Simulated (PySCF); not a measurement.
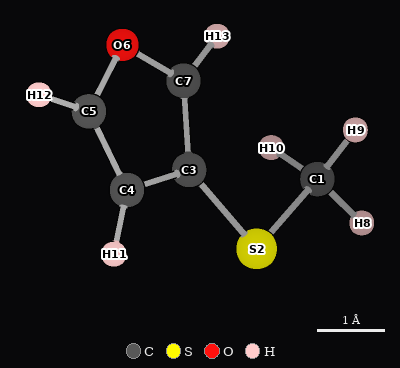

This is the input geometry for a relaxation of C₅H₆OS. Style: ball-and-stick. Shown from a free direction.

The start comes from GFN2-xTB.

Theory: PySCF 2.14.0, density-fitted response routines, PBE0-D3(BJ)/def2-SVP geometry optimisation, gas phase.

```xyz
13

C     2.4186    0.2448   -0.2942
S     1.3094   -1.1752   -0.5128
C    -0.2446   -0.4323   -0.2047
C    -1.4876   -1.1241   -0.2458
C    -2.4342   -0.1965    0.0483
O    -1.8776    1.0046    0.2656
C    -0.5457    0.8614    0.1117
H     3.4240   -0.1253   -0.4684
H     2.3303    0.6233    0.7198
H     2.1722    1.0144   -1.0197
H    -1.6266   -2.1615   -0.4649
H    -3.5004   -0.2679    0.1305
H     0.0578    1.7345    0.2524
```

Q: What does the optimiser find from here?

A: After 4 geometry steps the energy has fallen by 0.038 eV. The largest force component goes from 0.67 to 0.019 eV/Å. The largest move after the best rigid fit is that of H11, 0.030 Å. By element the largest moves are H 0.030 Å, C 0.014 Å, S 0.010 Å, O 0.006 Å. Near-neighbour distances that change, for instance: C4–H11 1.069 → 1.088 Å, C1–S2 1.815 → 1.800 Å, C1–H10 1.086 → 1.100 Å, C3–C4 1.423 → 1.436 Å. The run took of the order of 50 core-seconds on a shared host.

Step by step:

```
step  E − E(0), eV  largest force component, eV/Å
   0        0.0000                         0.6742
   1       -0.0376                         0.1263
   2       -0.0383                         0.0365
   3       -0.0382                         0.0680
   4       -0.0383                         0.0193
```

The structure at the end:

```xyz
13

C     2.4092    0.2347   -0.2970
S     1.3173   -1.1802   -0.5102
C    -0.2327   -0.4340   -0.2041
C    -1.4876   -1.1314   -0.2483
C    -2.4383   -0.2027    0.0463
O    -1.8786    0.9991    0.2661
C    -0.5406    0.8617    0.1150
H     3.4309   -0.1287   -0.4697
H     2.3426    0.6389    0.7243
H     2.1836    1.0256   -1.0280
H    -1.6450   -2.1843   -0.4704
H    -3.5207   -0.2548    0.1318
H     0.0554    1.7565    0.2620
```
